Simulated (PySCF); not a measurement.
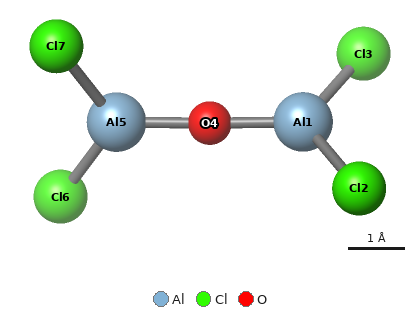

Figure 1. The input geometry (ball-and-stick view, seen on its broad side; atoms are numbered from 1 in the order of the input). Sticks mark near contacts.

**Excited-state calculation, with input and output: Al$_{2}$Cl$_{4}$O**

System: Al$_{2}$Cl$_{4}$O ([(Cl)2Al]2O).
Method: TDDFT B3LYP/def2-SVPD, vertical, gas phase, core orbitals frozen in the response (PySCF 2.14.0).

The geometry comes from this level: PBE0-D3(BJ)/def2-SVP. It belongs to a series of runs on one base structure; here: Cl, O.

**Input file**
```
{"job": {"kind": "uv", "xc": "B3LYP", "basis": "def2-SVPD", "ip": false, "nstates": 15}, "charge": 0, "multiplicity": 1}
Al    -1.383101    -0.894969     0.293808
Cl    -3.132958    -0.530847    -0.765889
Cl    -1.367228    -2.361921     1.766734
O      0.010249    -0.016137    -0.034190
Al     1.409243     0.866634    -0.324053
Cl     2.772069     0.231548    -1.758760
Cl     1.783587     2.603682     0.753800
```

The first line tells a small driver script what to run in PySCF; the rest is the geometry in Å.

Launched with:
```bash
OMP_NUM_THREADS=1 python <driver script> task.json out
```

**The program's output**
```
coarse grid: 10832 points
cycle   1  E = -2400.1725019463  dE =  6.161e-01  |g| = 9.653e-01  |ddm| = 1.507e+01
cycle   2  E = -2399.5985522223  dE =  5.739e-01  |g| = 1.905e+00  |ddm| = 6.900e+00
cycle   3  E = -2400.3527557696  dE = -7.542e-01  |g| = 2.472e-01  |ddm| = 3.002e+00
cycle   4  E = -2400.3675959462  dE = -1.484e-02  |g| = 7.640e-02  |ddm| = 1.153e+00
cycle   5  E = -2400.3692269456  dE = -1.631e-03  |g| = 1.198e-02  |ddm| = 2.188e-01
cycle   6  E = -2400.3692656300  dE = -3.868e-05  |g| = 2.768e-03  |ddm| = 3.308e-02
cycle   7  E = -2400.3692680102  dE = -2.380e-06  |g| = 2.077e-04  |ddm| = 2.066e-02
final grid: 81976 points
cycle   8  E = -2400.6361876057  dE = -1.068e-05  |g| = 4.374e-03  |ddm| = 1.536e-01
cycle   9  E = -2400.6361842800  dE =  3.326e-06  |g| = 6.080e-03  |ddm| = 2.336e-02
cycle  10  E = -2400.6361915020  dE = -7.222e-06  |g| = 1.193e-03  |ddm| = 1.104e-02
cycle  11  E = -2400.6361917902  dE = -2.882e-07  |g| = 1.807e-04  |ddm| = 1.852e-03
cycle  12  E = -2400.6361917986  dE = -8.474e-09  |g| = 4.623e-05  |ddm| = 1.216e-03
cycle  13  E = -2400.6361917993  dE = -6.930e-10  |g| = 4.958e-06  |ddm| = 1.936e-04
```

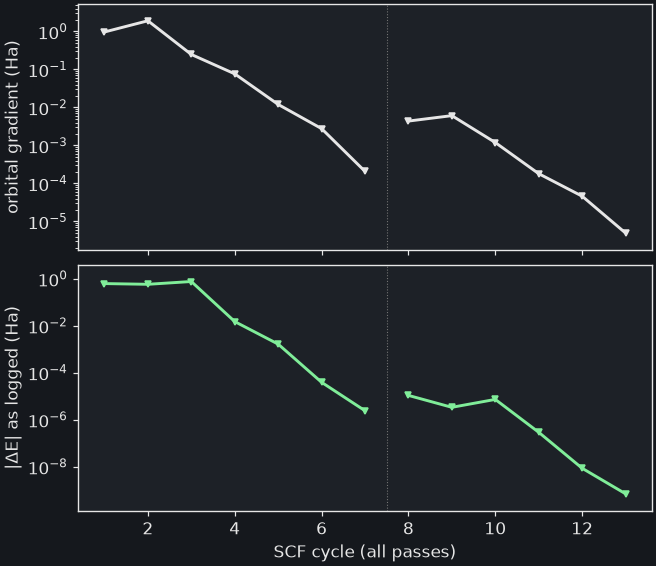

Figure 2. Convergence of the self-consistent field: orbital gradient and size of the energy change against the SCF cycle. The dotted line marks the change from a coarse to the final integration grid. The first 7 cycles use a coarse grid, the final grid takes over at cycle 8, and the field converges after 13 cycles in all.

```
converged SCF energy = -2400.6361917993

Static polarisability (au): isotropic 100.022, principal 94.943 95.703 109.419

Singlet excitations
state   eV       nm        f      main configurations
  1   6.2553    198.2   0.00286   H->L 0.93
  2   6.2614    198.0   0.00297   H-1->L 0.93
  3   6.6090    187.6   0.00000   H-2->L 0.91
  4   6.6205    187.3   0.00000   H-3->L 0.91
  5   6.8465    181.1   0.00030   H-5->L 0.88
  6   6.8518    181.0   0.00014   H-6->L 0.88
  7   6.8720    180.4   0.12326   H-4->L 0.94
  8   6.9695    177.9   0.00005   H-7->L 0.92
  9   7.0372    176.2   0.00000   H->L+3 0.50, H-1->L+2 0.39, H->L+2 0.09
 10   7.0476    175.9   0.00000   H-1->L+3 0.41, H->L+2 0.37, H-1->L+2 0.17
 11   7.3165    169.5   0.00026   H->L+1 0.86
 12   7.3237    169.3   0.00030   H-1->L+1 0.86
 13   7.4487    166.5   0.07865   H-8->L 0.73, H-3->L+2 0.10, H-2->L+3 0.09
 14   7.4584    166.2   0.07647   H-9->L 0.71, H-3->L+3 0.09, H-2->L+2 0.09
 15   7.5436    164.4   0.10702   H->L+3 0.38, H-1->L+2 0.35, H->L+2 0.11

Triplet excitations (Tamm-Dancoff, eV): 6.0715 6.0775 6.4253 6.4319
```

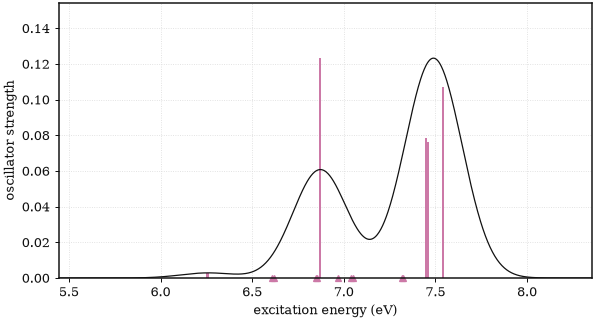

Figure 3. Computed excitations as sticks (degenerate states added up, dark ones marked on the axis), with a Gaussian envelope of 0.35 eV full width at half maximum, scaled to the tallest. Of the 15 states the lowest lies at 6.26 eV (f = 0.003); the strongest line is at 6.87 eV, or 180 nm (f = 0.123).

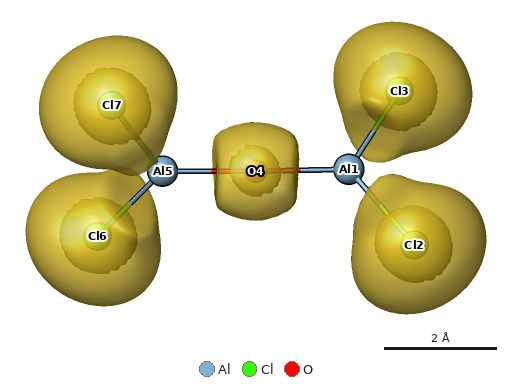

Figure 4. Isosurface of the electron localisation function at 0.75 (yellow), seen face on. Core shells and regions of very low density are left out. Values along some short contacts: Al–O (1.68 Å): the ELF peaks at about 0.85 in the valence shell of O, 0.6 Å from its nucleus, and is about 0.40 at the midpoint. Al–Cl (2.08 Å): the ELF peaks at about 0.90 in the valence shell of Cl, 0.9 Å from its nucleus, and is about 0.80 at the midpoint.

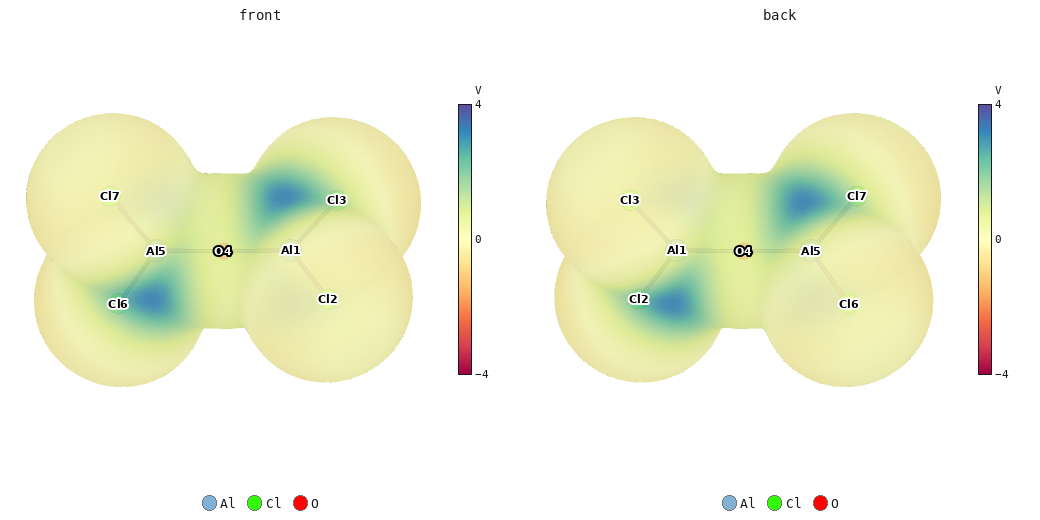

Figure 5. The molecular electrostatic potential painted on the density surface at 0.001 e/bohr³, seen face on and from behind; the colour scale runs from red (negative) to blue (positive). A positive charge is drawn to the negative regions and a negative charge to the positive ones. Its dipole moment is 0.03 D.

**Summary**

| quantity | value |
| --- | --- |
| outcome | converged |
| total energy | −2400.636192 hartree |
| HOMO | −9.18 eV |
| LUMO | −2.01 eV |
| dipole moment | 0.03 D |
| mean polarisability | 100.02 a.u. |
| lowest singlet excitation | 6.26 eV |
| hardware | 1 CPU thread, shared host |
| wall time | 30 s |
| peak memory | 0.78 GiB |

Hardware used: one thread of Intel Xeon at 2.6 GHz. The machine was shared with other jobs.
